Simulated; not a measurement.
# Single-point calculation of La$_{3}$B$_{16}$

System: La$_{3}$B$_{16}$ (slab, 38 atoms in the cell).
Method: DFT, gga, plane waves, PAW.

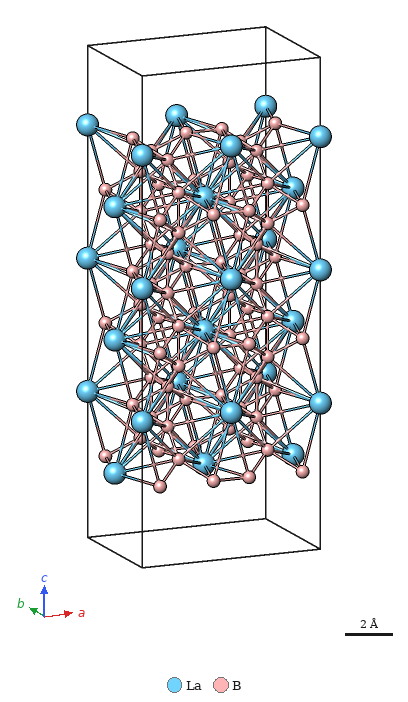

**Figure 1.** The structure as given in the input (ball-and-stick view of the 2 × 1 repeat of the cell, with the vacuum cut short, seen slightly off an axis).

**What the run reported**

```json
{"quantity": "outcome", "value": "refused by the program"}
{"quantity": "hardware", "value": "4 threads of Intel Xeon (Sapphire Rapids), 16 GiB of memory available, shared host"}
```

**What went wrong**

The input was spoiled on purpose: an unknown functional (`hamiltonian.xc`). The program refused the input: “YAML parse error: error: line 50 column 7: hamiltonian.xc: unknown variant `gga`, expected one of `lda`, `lda-pw`, `pw92`, `pbe`, `pbesol`, `rpbe`, `revpbe`, `blyp`, `pbe0`, `revpbe0`, `b3lyp`, `b3lyp5`, `hse06`, `wpbeh`, `hiss`, `lc_wpbe`, `cam_b3lyp`, `hf`, `r2scan`, `r2scanh`, `r2scan0`, `r2scan50` --> …”

**Input**
```yaml
crystal:
  lattice:
    - [4.1547462316, 0.0, 0.0]
    - [0.0, 5.875698469, 0.0]
    - [0.0, 0.0, 29.6892461725]
  atoms:
    - { symbol: La, position: [0.0, 0.5, 0.2526167204] }
    - { symbol: B, position: [0.8001637366, 0.0, 0.2526167204] }
    - { symbol: B, position: [0.1998362634, 0.0, 0.2526167204] }
    - { symbol: B, position: [0.5, 0.8499181317, 0.2823189163] }
    - { symbol: B, position: [0.5, 0.1500818683, 0.2823189163] }
    - { symbol: B, position: [0.5, 0.6500818683, 0.3218678364] }
    - { symbol: B, position: [0.5, 0.3499181317, 0.3218678364] }
    - { symbol: La, position: [0.0, 0.0, 0.3515700323] }
    - { symbol: B, position: [0.8001637366, 0.5, 0.3515700323] }
    - { symbol: B, position: [0.1998362634, 0.5, 0.3515700323] }
    - { symbol: B, position: [0.5, 0.3499181317, 0.3812722281] }
    - { symbol: B, position: [0.5, 0.6500818683, 0.3812722281] }
    - { symbol: B, position: [0.5, 0.1500818683, 0.4208211483] }
    - { symbol: B, position: [0.5, 0.8499181317, 0.4208211483] }
    - { symbol: La, position: [0.0, 0.5, 0.4505233441] }
    - { symbol: B, position: [0.8001637366, 0.0, 0.4505233441] }
    - { symbol: B, position: [0.1998362634, 0.0, 0.4505233441] }
    - { symbol: B, position: [0.5, 0.8499181317, 0.4802255399] }
    - { symbol: B, position: [0.5, 0.1500818683, 0.4802255399] }
    - { symbol: B, position: [0.5, 0.6500818683, 0.5197744601] }
    - { symbol: B, position: [0.5, 0.3499181317, 0.5197744601] }
    - { symbol: La, position: [0.0, 0.0, 0.5494766559] }
    - { symbol: B, position: [0.8001637366, 0.5, 0.5494766559] }
    - { symbol: B, position: [0.1998362634, 0.5, 0.5494766559] }
    - { symbol: B, position: [0.5, 0.3499181317, 0.5791788517] }
    - { symbol: B, position: [0.5, 0.6500818683, 0.5791788517] }
    - { symbol: B, position: [0.5, 0.1500818683, 0.6187277719] }
    - { symbol: B, position: [0.5, 0.8499181317, 0.6187277719] }
    - { symbol: La, position: [0.0, 0.5, 0.6484299677] }
    - { symbol: B, position: [0.8001637366, 0.0, 0.6484299677] }
    - { symbol: B, position: [0.1998362634, 0.0, 0.6484299677] }
    - { symbol: B, position: [0.5, 0.8499181317, 0.6781321636] }
    - { symbol: B, position: [0.5, 0.1500818683, 0.6781321636] }
    - { symbol: B, position: [0.5, 0.6500818683, 0.7176810837] }
    - { symbol: B, position: [0.5, 0.3499181317, 0.7176810837] }
    - { symbol: La, position: [0.0, 0.0, 0.7473832796] }
    - { symbol: B, position: [0.8001637366, 0.5, 0.7473832796] }
    - { symbol: B, position: [0.1998362634, 0.5, 0.7473832796] }
basis:
  ecutwfc: 420
kpoints:
  mp_grid: { grid: [8, 6, 1] }
hamiltonian:
  xc: gga
scf:
  occupations: { method: gaussian, width: 0.1 }
  max_iter: 100
output:
  forces: true
  eigenvalues: true
  stress: true
efield:
  axis: 3
  dipole_correction: true
  ramp_width: 0.04
```

Launched with:
```bash
dft run input.yaml --threads 4 --pin off --max-ram 10240MiB --backend cpu --events-out ev --progress --plain --runs-dir out
```

**Log**
```
Error: YAML parse error: error: line 50 column 7: hamiltonian.xc: unknown variant `gga`, expected one of `lda`, `lda-pw`, `pw92`, `pbe`, `pbesol`, `rpbe`, `revpbe`, `blyp`, `pbe0`, `revpbe0`, `b3lyp`, `b3lyp5`, `hse06`, `wpbeh`, `hiss`, `lc_wpbe`, `cam_b3lyp`, `hf`, `r2scan`, `r2scanh`, `r2scan0`, `r2scan50`
  --> <input>:50:7
   |
48 |   mp_grid: { grid: [8, 6, 1] }
49 | hamiltonian:
50 |   xc: gga
   |       ^ hamiltonian.xc: unknown variant `gga`, expected one of `lda`, `lda-pw`, `pw92`, `pbe`, `pbesol`, `rpbe`, `revpbe`, `blyp`, `pbe0`, `revpbe0`, `b3lyp`, `b3lyp5`, `hse06`, `wpbeh`, `hiss`, `lc_wpbe`, `cam_b3lyp`, `hf`, `r2scan`, `r2scanh`, `r2scan0`, `r2scan50`
51 | scf:
52 |   occupations: { method: gaussian, width: 0.1 }
   |
```

Time and hardware: the run behind this (38 atoms in its input) lasted 0.02 s of wall time on 4 threads of Intel Xeon Platinum 8488C (Sapphire Rapids). The machine was shared, so the time is rough. The program was a development build.
